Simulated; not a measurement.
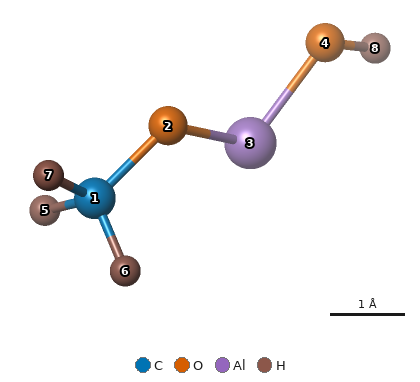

**Figure 1.** The input geometry (ball-and-stick view, seen at a tilt; atoms are numbered from 1 in the order of the input). Sticks mark near contacts. Bond lengths as drawn: Al–O 1.70 Å, C–H 1.10 Å, C–O 1.42 Å and H–O 0.99 Å.

## Run report: CH₄AlO₂ (charge +1), geometry relaxation

- system: CH₄AlO₂, charge +1
- method: HF/STO-3G, UHF

The geometry was optimised with HF/STO-3G. Figures and captions count atoms from 1; the log counts them from 0 in places.

## Input
```yaml
crystal:
  periodic: [false, false, false]
  atoms:
    - {symbol: C, position_ang: [0.332056, 1.275286, -0.614237]}
    - {symbol: O, position_ang: [0.298699, 0.270201, 0.384653]}
    - {symbol: Al, position_ang: [-0.494116, -1.199638, 0.060194]}
    - {symbol: O, position_ang: [-0.328582, -2.137509, 1.463287]}
    - {symbol: H, position_ang: [0.839574, 0.963314, -1.537117]}
    - {symbol: H, position_ang: [-0.662383, 1.634601, -0.911878]}
    - {symbol: H, position_ang: [0.877850, 2.148295, -0.240401]}
    - {symbol: H, position_ang: [-0.771198, -3.011450, 1.339799]}
basis:
  gaussian: {orbitals: STO-3G}
total_charge: 1
magnetization: {spin_polarized: true}
hamiltonian: {xc: hf}
relax: {}
```

Machine: 1 thread of Arm Neoverse V2, 24 GiB of memory available, shared host.

Launch command:
```bash
dft run molecule.yaml --threads 1 --pin off --max-ram 3480MiB --events-out events.jsonl --progress --plain --runs-dir runs
```

## What the program printed
```
The last accepted step is kept in runs//last_step.txt (removed where the run ends without a failure and the disk answers)
Functional definition: HF
  name "HF"
  exchange = exact_x
  correlation = 0
397 factors; integrals over basis functions are off by at most 2.7e-5 eV
mean field evaluation 1: about -11592.6351 eV, gradient 3.0e1 eV
mean field evaluation 2: about -11592.7231 eV, gradient 3.0e1 eV
mean field evaluation 4: about -11599.5986 eV, gradient 1.6e0 eV
mean field evaluation 8: about -11599.6277 eV, gradient 2.3e-2 eV
mean field evaluation 16: about -11599.8379 eV, gradient 1.3e-1 eV
mean field evaluation 32: about -11599.8376 eV, gradient 1.3e-1 eV
mean field evaluation 64: about -11599.2256 eV, gradient 7.0e-1 eV
mean field evaluation 96: about -11599.2631 eV, gradient 3.4e0 eV
mean field evaluation 128: about -11599.4120 eV, gradient 1.1e0 eV
mean field evaluation 160: about -11599.4939 eV, gradient 1.6e0 eV
mean field -11599.83781265 eV, -426.2861769623 hartree, gradient 2.0e-5 eV, S^2 0.559312; 4 other end points of the search recorded, 0 dependent functions left out
the calculation of the forces begins
reference -11599.83781265 eV, -426.2861769623 hartree; 19, 19 occupied and 9, 9 virtual orbitals, 397 factors
relax step   1: F+E_penalty+E_count = -11599.83781265 eV  Δ(F+E_penalty+E_count) = +0.000e0 eV  max|allowed force component| = 2.346e0 eV/Å  Δτ_max = 0.0000 Å  (288 SCF iters, accepted)
these checks for a lower state are left out or cut short: starts, cluster_reference, orbital_swaps, neighbouring_geometries, increment
397 factors; integrals over basis functions are off by at most 1.9e-5 eV
mean field -11600.19233825 eV, -426.2992055378 hartree, gradient 1.9e-5 eV, S^2 0.576311; 0 other end points of the search recorded, 0 dependent functions left out
[... from here on the field's lines of each further geometry are left out, up to the last ...]
relax step   2: F+E_penalty+E_count = -11600.19233825 eV  Δ(F+E_penalty+E_count) = -3.545e-1 eV  max|allowed force component| = 1.413e0 eV/Å  Δτ_max = 0.1157 Å  (48 SCF iters, accepted)
relax step   3: F+E_penalty+E_count = -11600.27336274 eV  Δ(F+E_penalty+E_count) = -8.102e-2 eV  max|allowed force component| = 5.021e-1 eV/Å  Δτ_max = 0.0814 Å  (50 SCF iters, accepted)
relax step   4: F+E_penalty+E_count = -11600.28943560 eV  Δ(F+E_penalty+E_count) = -1.607e-2 eV  max|allowed force component| = 6.374e-1 eV/Å  Δτ_max = 0.0269 Å  (47 SCF iters, accepted)
relax step   5: F+E_penalty+E_count = -11600.52452685 eV  Δ(F+E_penalty+E_count) = -2.351e-1 eV  max|allowed force component| = 1.228e0 eV/Å  Δτ_max = 0.1982 Å  (56 SCF iters, accepted)
relax step   6: F+E_penalty+E_count = -11600.44504256 eV  Δ(F+E_penalty+E_count) = +7.948e-2 eV  max|allowed force component| = 4.577e0 eV/Å  Δτ_max = 0.1997 Å  (34 SCF iters, rejected (line search))
relax step   7: F+E_penalty+E_count = -11600.65765585 eV  Δ(F+E_penalty+E_count) = -1.331e-1 eV  max|allowed force component| = 5.080e-1 eV/Å  Δτ_max = 0.0986 Å  (37 SCF iters, accepted)
relax step   8: F+E_penalty+E_count = -11600.69090841 eV  Δ(F+E_penalty+E_count) = -3.325e-2 eV  max|allowed force component| = 2.603e-1 eV/Å  Δτ_max = 0.0687 Å  (30 SCF iters, accepted)
relax step   9: F+E_penalty+E_count = -11600.74113284 eV  Δ(F+E_penalty+E_count) = -5.022e-2 eV  max|allowed force component| = 5.170e-1 eV/Å  Δτ_max = 0.1440 Å  (36 SCF iters, accepted)
relax step  10: F+E_penalty+E_count = -11600.75964975 eV  Δ(F+E_penalty+E_count) = -1.852e-2 eV  max|allowed force component| = 5.467e-1 eV/Å  Δτ_max = 0.0969 Å  (36 SCF iters, accepted)
relax step  11: F+E_penalty+E_count = -11600.76828292 eV  Δ(F+E_penalty+E_count) = -8.633e-3 eV  max|allowed force component| = 2.219e-1 eV/Å  Δτ_max = 0.0505 Å  (29 SCF iters, accepted)
relax step  12: F+E_penalty+E_count = -11600.77216800 eV  Δ(F+E_penalty+E_count) = -3.885e-3 eV  max|allowed force component| = 5.901e-2 eV/Å  Δτ_max = 0.0437 Å  (29 SCF iters, accepted)
relax step  13: F+E_penalty+E_count = -11600.77239762 eV  Δ(F+E_penalty+E_count) = -2.296e-4 eV  max|allowed force component| = 5.465e-2 eV/Å  Δτ_max = 0.0196 Å  (30 SCF iters, accepted)
relax step  14: F+E_penalty+E_count = -11600.77296988 eV  Δ(F+E_penalty+E_count) = -5.723e-4 eV  max|allowed force component| = 3.735e-2 eV/Å  Δτ_max = 0.0245 Å  (29 SCF iters, accepted)
relax step  15: F+E_penalty+E_count = -11600.77300578 eV  Δ(F+E_penalty+E_count) = -3.590e-5 eV  max|allowed force component| = 1.879e-2 eV/Å  Δτ_max = 0.0029 Å  (31 SCF iters, accepted)
relax step  16: F+E_penalty+E_count = -11600.77302212 eV  Δ(F+E_penalty+E_count) = -1.634e-5 eV  max|allowed force component| = 7.541e-3 eV/Å  Δτ_max = 0.0015 Å  (31 SCF iters, accepted)
relax step  17: F+E_penalty+E_count = -11600.77307213 eV  Δ(F+E_penalty+E_count) = -5.001e-5 eV  max|allowed force component| = 6.606e-2 eV/Å  Δτ_max = 0.0275 Å  (28 SCF iters, accepted)
relax step  18: F+E_penalty+E_count = -11600.77305631 eV  Δ(F+E_penalty+E_count) = +1.583e-5 eV  max|allowed force component| = 1.668e-1 eV/Å  Δτ_max = 0.0243 Å  (29 SCF iters, rejected (line search))
relax step  19: F+E_penalty+E_count = -11600.77324528 eV  Δ(F+E_penalty+E_count) = -1.731e-4 eV  max|allowed force component| = 4.067e-2 eV/Å  Δτ_max = 0.0118 Å  (30 SCF iters, accepted)
relax step  20: F+E_penalty+E_count = -11600.76626248 eV  Δ(F+E_penalty+E_count) = +6.983e-3 eV  max|allowed force component| = 7.929e-1 eV/Å  Δτ_max = 0.0977 Å  (35 SCF iters, rejected (line search))
relax step  21: F+E_penalty+E_count = -11600.77384882 eV  Δ(F+E_penalty+E_count) = -6.035e-4 eV  max|allowed force component| = 5.153e-2 eV/Å  Δτ_max = 0.0371 Å  (30 SCF iters, accepted)
relax step  22: F+E_penalty+E_count = -11600.77368477 eV  Δ(F+E_penalty+E_count) = +1.640e-4 eV  max|allowed force component| = 3.265e-1 eV/Å  Δτ_max = 0.0488 Å  (36 SCF iters, rejected (line search))
relax step  23: F+E_penalty+E_count = -11600.77456247 eV  Δ(F+E_penalty+E_count) = -7.137e-4 eV  max|allowed force component| = 6.412e-2 eV/Å  Δτ_max = 0.0244 Å  (30 SCF iters, accepted)
relax step  24: F+E_penalty+E_count = -11600.77540807 eV  Δ(F+E_penalty+E_count) = -8.456e-4 eV  max|allowed force component| = 6.458e-2 eV/Å  Δτ_max = 0.0244 Å  (30 SCF iters, accepted)
relax step  25: F+E_penalty+E_count = -11600.77664618 eV  Δ(F+E_penalty+E_count) = -1.238e-3 eV  max|allowed force component| = 1.340e-1 eV/Å  Δτ_max = 0.0363 Å  (30 SCF iters, accepted)
relax step  26: F+E_penalty+E_count = -11600.77937702 eV  Δ(F+E_penalty+E_count) = -2.731e-3 eV  max|allowed force component| = 1.122e-1 eV/Å  Δτ_max = 0.0563 Å  (37 SCF iters, accepted)
relax step  27: F+E_penalty+E_count = -11600.78303081 eV  Δ(F+E_penalty+E_count) = -3.654e-3 eV  max|allowed force component| = 1.248e-1 eV/Å  Δτ_max = 0.0844 Å  (36 SCF iters, accepted)
relax step  28: F+E_penalty+E_count = -11600.78816266 eV  Δ(F+E_penalty+E_count) = -5.132e-3 eV  max|allowed force component| = 5.312e-2 eV/Å  Δτ_max = 0.1266 Å  (35 SCF iters, accepted)
relax step  29: F+E_penalty+E_count = -11600.78852466 eV  Δ(F+E_penalty+E_count) = -3.620e-4 eV  max|allowed force component| = 2.789e-1 eV/Å  Δτ_max = 0.0578 Å  (36 SCF iters, accepted)
relax step  30: F+E_penalty+E_count = -11600.78933500 eV  Δ(F+E_penalty+E_count) = -8.103e-4 eV  max|allowed force component| = 7.596e-2 eV/Å  Δτ_max = 0.0286 Å  (28 SCF iters, accepted)
relax step  31: F+E_penalty+E_count = -11600.78926154 eV  Δ(F+E_penalty+E_count) = +7.346e-5 eV  max|allowed force component| = 1.636e-1 eV/Å  Δτ_max = 0.0083 Å  (31 SCF iters, rejected (line search))
relax step  32: F+E_penalty+E_count = -11600.78961956 eV  Δ(F+E_penalty+E_count) = -2.846e-4 eV  max|allowed force component| = 6.635e-2 eV/Å  Δτ_max = 0.0040 Å  (32 SCF iters, accepted)
relax step  33: F+E_penalty+E_count = -11600.78977385 eV  Δ(F+E_penalty+E_count) = -1.543e-4 eV  max|allowed force component| = 4.847e-3 eV/Å  Δτ_max = 0.0114 Å  (29 SCF iters, accepted)
relax step  34: F+E_penalty+E_count = -11600.78979915 eV  Δ(F+E_penalty+E_count) = -2.530e-5 eV  max|allowed force component| = 2.247e-2 eV/Å  Δτ_max = 0.0115 Å  (30 SCF iters, accepted)
the calculation of the forces begins
reference -11600.78980524 eV, -426.3211620447 hartree; 19, 19 occupied and 9, 9 virtual orbitals, 397 factors
relax step  35: F+E_penalty+E_count = -11600.78980524 eV  Δ(F+E_penalty+E_count) = -6.086e-6 eV  max|allowed force component| = 7.428e-3 eV/Å  Δτ_max = 0.0005 Å  (33 SCF iters, accepted)
```

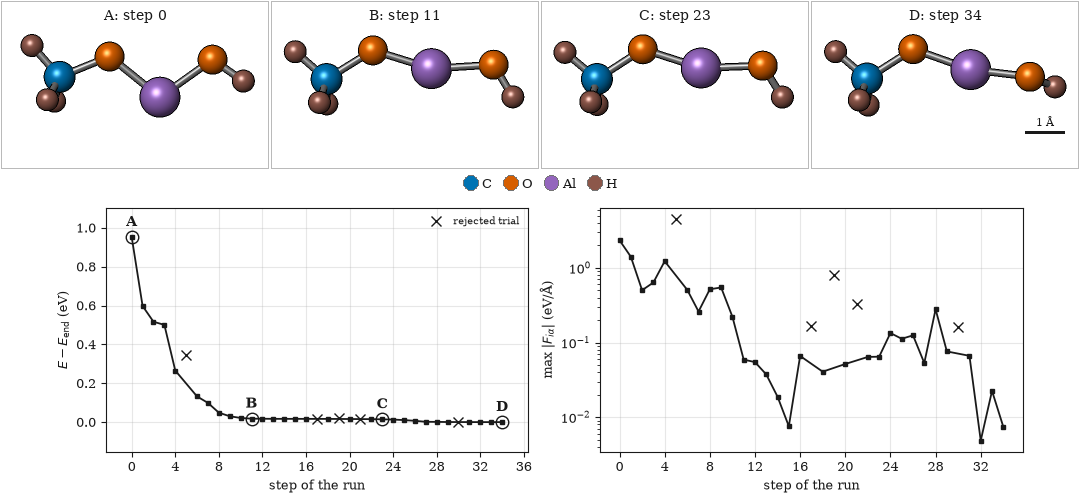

**Figure 2.** Frames of the relaxation (ball-and-stick view, seen at a tilt) above the curves, on which the letters mark them (the first geometry is step 0 here and step 1 in the log).

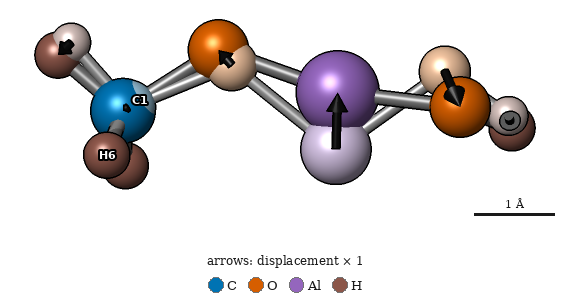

**Figure 3.** Start (faint) and end (solid) with the displacements as black arrows, at true length (ball-and-stick view, seen at a tilt). The two geometries are laid on each other by the best rigid fit. Al3 moves most after the best rigid fit: 0.72 Å. By element the largest moves are Al 0.72 Å, O 0.64 Å, H 0.39 Å, C 0.08 Å. Among the contacts that change: O2–Al3 1.701 → 1.622 Å, Al3–O4 1.696 → 1.636 Å, C1–O2 1.417 → 1.434 Å, O4–H8 0.987 → 0.983 Å. Among the angles that change: O2–Al3–O4 105.9° → 165.4°, C1–O2–Al3 119.3° → 128.1°, Al3–O4–H8 110.0° → 116.9°. After 34 geometry steps the energy has fallen by 0.952 eV. The largest force component goes from 2.3 to 0.0074 eV/Å. The line search rejected the trial steps at points 5, 17, 19, 21, 30 (counted from 0) and went back. (Atoms are counted from 1 in the order of the input.)

```
397 factors; integrals over basis functions are off by at most 2.0e-5 eV
mean field -11600.78980524 eV, -426.3211620447 hartree, gradient 1.6e-5 eV, S^2 0.000000; 1 other end points of the search recorded, 0 dependent functions left out
the calculation of the forces begins
reference -11600.78980524 eV, -426.3211620447 hartree; 19, 19 occupied and 9, 9 virtual orbitals, 397 factors
Total energy: -11600.78980524 eV, -426.3211620447 hartree
Atom 0 at     0.328124     1.319391    -0.687446 Å, force     0.000530     0.000330     0.000948 eV/Å
Atom 1 at     0.493262     0.447760     0.439563 Å, force    -0.000368     0.001662    -0.001260 eV/Å
Atom 2 at    -0.195172    -0.998546     0.695577 Å, force     0.001944     0.000066    -0.001202 eV/Å
Atom 3 at    -0.896916    -2.325023     1.347638 Å, force    -0.001701    -0.007428     0.001510 eV/Å
Atom 4 at     0.683817     0.857603    -1.614919 Å, force    -0.000225     0.000755     0.000190 eV/Å
Atom 5 at    -0.715744     1.624398    -0.818887 Å, force     0.000137    -0.000669     0.000023 eV/Å
Atom 6 at     0.926801     2.215335    -0.498433 Å, force     0.000171    -0.000850    -0.000429 eV/Å
Atom 7 at    -0.532272    -3.197818     1.081207 Å, force    -0.000489     0.006135     0.000220 eV/Å
Dipole moment:    -0.001209    -0.551816    -0.239623 e Å
```

## Trajectory as extended XYZ (Å, eV, eV/Å), 13 of the 35 frames kept, from step=1 to step=35
```
8
Properties=species:S:1:pos:R:3:forces:R:3 step=1 energy=-11599.83781
C     0.3321    1.2753   -0.6142    0.3317   2.2002  -1.5674
O     0.2987    0.2702    0.3847   -0.0748   0.3683  -0.5734
Al   -0.4941   -1.1996    0.0602    0.1705  -1.8058   2.3459
O    -0.3286   -2.1375    1.4633   -0.6616   0.1476  -1.7445
H     0.8396    0.9633   -1.5371    0.1403  -0.2937   0.3647
H    -0.6624    1.6346   -0.9119   -0.0341  -0.2157   0.4375
H     0.8779    2.1483   -0.2404    0.0610  -0.1630   0.3215
H    -0.7712   -3.0114    1.3398    0.0670  -0.2378   0.4157
8
Properties=species:S:1:pos:R:3:forces:R:3 step=4 energy=-11600.28944
C     0.3408    1.3805   -0.7063   -0.0145  -0.1723   0.1508
O     0.2563    0.3002    0.2512   -0.2048  -0.3631  -0.1019
Al   -0.4607   -1.2797    0.2260    0.3543   0.6374   0.1661
O    -0.3746   -2.2919    1.5189   -0.1206  -0.0752  -0.2087
H     0.8870    1.0701   -1.6027   -0.0524   0.0032  -0.0255
H    -0.6542    1.7592   -0.9612    0.0105  -0.0250  -0.0518
H     0.9050    2.1731   -0.2022    0.0004   0.0077  -0.0076
H    -0.8076   -3.1685    1.4206    0.0270  -0.0128   0.0785
8
Properties=species:S:1:pos:R:3:forces:R:3 step=7 energy=-11600.65766
C     0.3289    1.3605   -0.7132    0.0365  -0.1590   0.2627
O     0.3039    0.3512    0.3110   -0.1659   0.1001  -0.5080
Al   -0.3115   -1.1406    0.4333    0.2770   0.3972   0.2416
O    -0.4260   -2.3702    1.4810   -0.0638  -0.2021   0.0635
H     0.8757    1.0290   -1.6097   -0.4120  -0.0552   0.1098
H    -0.6800    1.7249   -0.9618    0.2192  -0.3380  -0.1530
H     0.8783    2.2104   -0.3067    0.1286   0.1323   0.1654
H    -0.8773   -3.2222    1.3105   -0.0197   0.1247  -0.1820
8
Properties=species:S:1:pos:R:3:forces:R:3 step=9 energy=-11600.74113
C     0.3276    1.3465   -0.7012    0.0210   0.2221  -0.1885
O     0.3567    0.4123    0.3726   -0.0180  -0.1469   0.1144
Al   -0.2323   -1.0777    0.5571    0.1213   0.0966   0.1884
O    -0.4322   -2.3977    1.4949   -0.3156  -0.5170  -0.2036
H     0.8318    0.9558   -1.5931   -0.0920   0.0082  -0.0070
H    -0.6976    1.6400   -0.9563    0.0429  -0.0524  -0.0632
H     0.8643    2.2459   -0.3787   -0.0144  -0.0657   0.0358
H    -0.9264   -3.1819    1.1490    0.2547   0.4550   0.1237
8
Properties=species:S:1:pos:R:3:forces:R:3 step=12 energy=-11600.77217
C     0.3201    1.3274   -0.6988   -0.0186  -0.0188  -0.0245
O     0.4127    0.4714    0.4432    0.0275   0.0064   0.0590
Al   -0.1475   -1.0221    0.7013   -0.0112  -0.0098  -0.0165
O    -0.4524   -2.4295    1.4803   -0.0024   0.0006  -0.0063
H     0.8017    0.8857   -1.5782   -0.0007   0.0023  -0.0038
H    -0.7205    1.5665   -0.9445   -0.0004   0.0022  -0.0039
H     0.8389    2.2591   -0.4537    0.0006   0.0044  -0.0030
H    -0.9611   -3.1155    0.9947    0.0052   0.0127  -0.0011
8
Properties=species:S:1:pos:R:3:forces:R:3 step=15 energy=-11600.77301
C     0.3189    1.3206   -0.6945   -0.0097  -0.0179  -0.0038
O     0.4298    0.4881    0.4658   -0.0023  -0.0188   0.0141
Al   -0.1369   -1.0102    0.7141    0.0073   0.0129   0.0036
O    -0.4563   -2.4272    1.4695   -0.0002   0.0086  -0.0097
H     0.7962    0.8654   -1.5691    0.0023   0.0049  -0.0065
H    -0.7257    1.5459   -0.9354   -0.0017   0.0070  -0.0049
H     0.8315    2.2617   -0.4740    0.0028   0.0021   0.0047
H    -0.9656   -3.1012    0.9681    0.0016   0.0011   0.0025
8
Properties=species:S:1:pos:R:3:forces:R:3 step=18 energy=-11600.77306 accepted=F
C     0.3195    1.3197   -0.6949   -0.0027   0.0053   0.0031
O     0.4394    0.4841    0.4625    0.0056  -0.0046  -0.0089
Al   -0.1406   -1.0077    0.7163    0.0012   0.0099   0.0015
O    -0.5011   -2.4070    1.4859   -0.1058  -0.1668  -0.1166
H     0.7851    0.8645   -1.5761   -0.0025   0.0024   0.0040
H    -0.7264    1.5519   -0.9241    0.0060  -0.0007   0.0004
H     0.8400    2.2573   -0.4772   -0.0035  -0.0038  -0.0032
H    -0.9239   -3.1197    0.9519    0.1017   0.1583   0.1196
8
Properties=species:S:1:pos:R:3:forces:R:3 step=21 energy=-11600.77385
C     0.3201    1.3191   -0.6951   -0.0017   0.0029   0.0062
O     0.4501    0.4788    0.4579    0.0117   0.0013  -0.0159
Al   -0.1377   -1.0093    0.7151   -0.0091  -0.0051   0.0179
O    -0.5236   -2.3985    1.4915   -0.0346  -0.0366  -0.0515
H     0.7837    0.8701   -1.5804   -0.0038  -0.0014   0.0040
H    -0.7281    1.5473   -0.9183    0.0077   0.0016   0.0005
H     0.8375    2.2580   -0.4757   -0.0050  -0.0004  -0.0023
H    -0.9101   -3.1224    0.9494    0.0347   0.0377   0.0411
8
Properties=species:S:1:pos:R:3:forces:R:3 step=24 energy=-11600.77541
C     0.3220    1.3189   -0.6954   -0.0075  -0.0028  -0.0043
O     0.4673    0.4689    0.4485    0.0086  -0.0030  -0.0005
Al   -0.1462   -1.0068    0.7161    0.0040   0.0029   0.0086
O    -0.5686   -2.3815    1.4990   -0.0481  -0.0625  -0.0646
H     0.7769    0.8764   -1.5885   -0.0024   0.0041  -0.0014
H    -0.7285    1.5471   -0.9065    0.0029   0.0016   0.0033
H     0.8399    2.2571   -0.4749    0.0011  -0.0021   0.0003
H    -0.8710   -3.1370    0.9459    0.0415   0.0618   0.0584
8
Properties=species:S:1:pos:R:3:forces:R:3 step=27 energy=-11600.78303
C     0.3274    1.3169   -0.6946   -0.0018  -0.0104  -0.0034
O     0.5185    0.4354    0.4197   -0.0039  -0.0003  -0.0197
Al   -0.1619   -1.0077    0.7055    0.0199   0.0690   0.0287
O    -0.7360   -2.3288    1.4858   -0.0081  -0.1106  -0.1248
H     0.7522    0.8993   -1.6142   -0.0075  -0.0001   0.0054
H    -0.7302    1.5471   -0.8636    0.0040   0.0025   0.0068
H     0.8503    2.2511   -0.4683    0.0024  -0.0082   0.0046
H    -0.7283   -3.1701    0.9740   -0.0050   0.0580   0.1024
8
Properties=species:S:1:pos:R:3:forces:R:3 step=29 energy=-11600.78852
C     0.3294    1.3197   -0.6900    0.0015  -0.0111  -0.0221
O     0.5210    0.4299    0.4176    0.0054   0.0156   0.0189
Al   -0.1781   -1.0068    0.6898   -0.0043   0.0253  -0.0016
O    -0.8780   -2.3120    1.3859    0.0793  -0.2789  -0.0901
H     0.7084    0.8876   -1.6228   -0.0053   0.0162  -0.0003
H    -0.7239    1.5895   -0.8247    0.0081   0.0008   0.0045
H     0.8939    2.2330   -0.4789   -0.0004  -0.0128  -0.0037
H    -0.5808   -3.1978    1.0674   -0.0843   0.2450   0.0944
8
Properties=species:S:1:pos:R:3:forces:R:3 step=32 energy=-11600.78962
C     0.3284    1.3194   -0.6885    0.0198  -0.0191  -0.0123
O     0.5037    0.4420    0.4325   -0.0014  -0.0078  -0.0103
Al   -0.1868   -1.0030    0.6915   -0.0047   0.0065   0.0104
O    -0.8872   -2.3200    1.3639   -0.0192   0.0664   0.0122
H     0.6943    0.8701   -1.6187   -0.0081   0.0022   0.0239
H    -0.7192    1.6095   -0.8213   -0.0135   0.0083  -0.0025
H     0.9132    2.2224   -0.4906    0.0021   0.0096  -0.0013
H    -0.5547   -3.1973    1.0756    0.0250  -0.0662  -0.0200
8
Properties=species:S:1:pos:R:3:forces:R:3 step=35 energy=-11600.78981
C     0.3281    1.3194   -0.6874    0.0005   0.0003   0.0009
O     0.4933    0.4478    0.4396   -0.0004   0.0017  -0.0013
Al   -0.1952   -0.9985    0.6956    0.0019   0.0001  -0.0012
O    -0.8969   -2.3250    1.3476   -0.0017  -0.0074   0.0015
H     0.6838    0.8576   -1.6149   -0.0002   0.0008   0.0002
H    -0.7157    1.6244   -0.8189    0.0001  -0.0007   0.0000
H     0.9268    2.2153   -0.4984    0.0002  -0.0008  -0.0004
H    -0.5323   -3.1978    1.0812   -0.0005   0.0061   0.0002
```

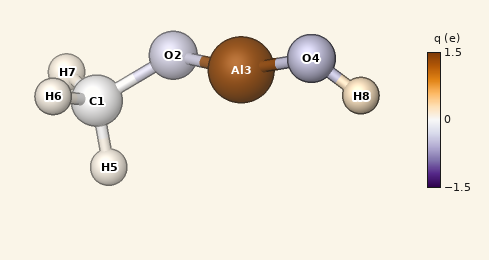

**Figure 4.** Mulliken charges, as the colour of each atom (ball-and-stick view, seen at a tilt; atoms are numbered from 1 in the order of the input; Mulliken charges depend strongly on the basis). By element: C −0.06, O −0.44 to −0.41, Al +1.39 and H +0.08 to +0.24 e.

## Key numbers

| quantity | value |
| --- | --- |
| outcome | converged |
| total energy | −426.321162 hartree |
| basis functions | 28 |
| largest force | 0.008 eV/Å |
| SCF solution under orbital rotations | stable |
| wall time | 20 s |
| peak memory | 0.1 GiB |
